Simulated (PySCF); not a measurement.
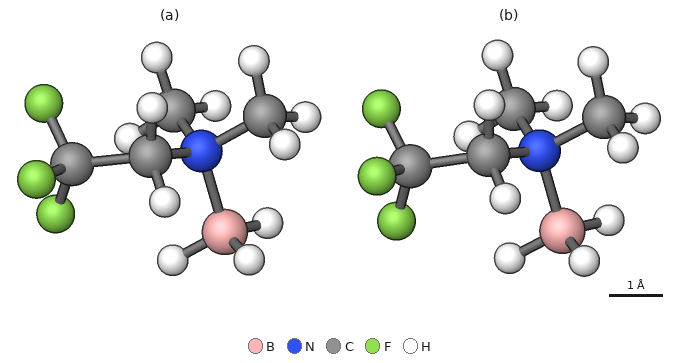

The structure of C$_{4}$H$_{11}$BF$_{3}$N before (left) and after (right) a relaxation, at one scale.

The picture is a ball-and-stick view, seen at a tilt.

The start comes from GFN2-xTB.

The calculation used PySCF 2.14.0, density-fitted response routines, PBE0-D3(BJ)/def2-SVP geometry optimisation, gas phase. 

### Summarise the run.

After 5 geometry steps the energy has fallen by 7.88 kJ/mol. The largest force component goes from 0.81 to 0.02 eV/Å. An F atom moves most after the best rigid fit: 0.19 Å. Largest moves by element: F 0.19 Å, H 0.12 Å, C 0.05 Å, B 0.04 Å, N 0.02 Å. Near-neighbour distances that change, for instance: B–H 1.188 → 1.225 Å, C–N 1.463 → 1.477 Å, B–N 1.669 → 1.656 Å, C–H 1.087 → 1.095 Å.

The PBE0-D3(BJ)/def2-SVP geometry optimisation behind this (20 atoms in its input) took 4.2 min of wall time on one thread (processor not recorded).
